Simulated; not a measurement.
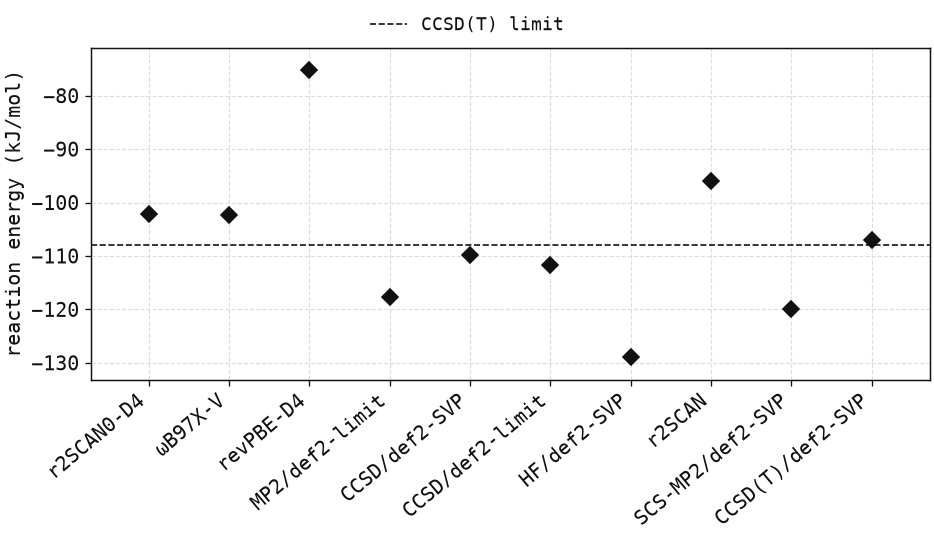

Electronic reaction energy of BSi₂H₅F₂ (B[Si](F)(F)[SiH3]) + CH₄GeO ([CH3][Ge][OH]) [singlet] → CH₆GeOSi ([CH3][Ge][O][SiH3]) [singlet] + BSiH₃F₂ (B[SiH](F)F) (SMILES in brackets) at several levels (functionals in def2-TZVPP unless a basis is named), isolated molecules at PBE0-D4 triple-zeta geometries, minima by their frequencies, no zero-point or thermal terms. The line is frozen-core CCSD(T) at the basis limit (MP2 extrapolated from triple and quadruple zeta, plus CCSD(T) less MP2 in a smaller set). No dispersion term is added to r2SCAN. The distance of CCSD/def2-SVP, HF/def2-SVP, SCS-MP2/def2-SVP and CCSD(T)/def2-SVP to the limit includes basis error.

Which level comes closest to the line (CCSD(T) limit), and which misses most?

Closest CCSD(T)/def2-SVP (−107.0 kJ/mol), against −107.9 kJ/mol; farthest revPBE-D4 (−75.3 kJ/mol).

Give the values.

```
           level  kJ/mol  less CCSD(T) limit
      r2SCAN0-D4  −102.2                 5.7
         ωB97X-V  −102.4                 5.5
       revPBE-D4   −75.3                32.6
  MP2/def2-limit  −117.6                −9.7
   CCSD/def2-SVP  −109.7                −1.8
 CCSD/def2-limit  −111.8                −3.9
     HF/def2-SVP  −128.9               −21.0
          r2SCAN   −96.0                11.9
SCS-MP2/def2-SVP  −120.0               −12.1
CCSD(T)/def2-SVP  −107.0                 0.9
   CCSD(T) limit  −107.9                 0.0
```

Known limits of this run: no scalar relativity up to krypton; outer-core shells are correlated without core-valence functions, which makes the correlated values less sure; one conformer of each flexible molecule.
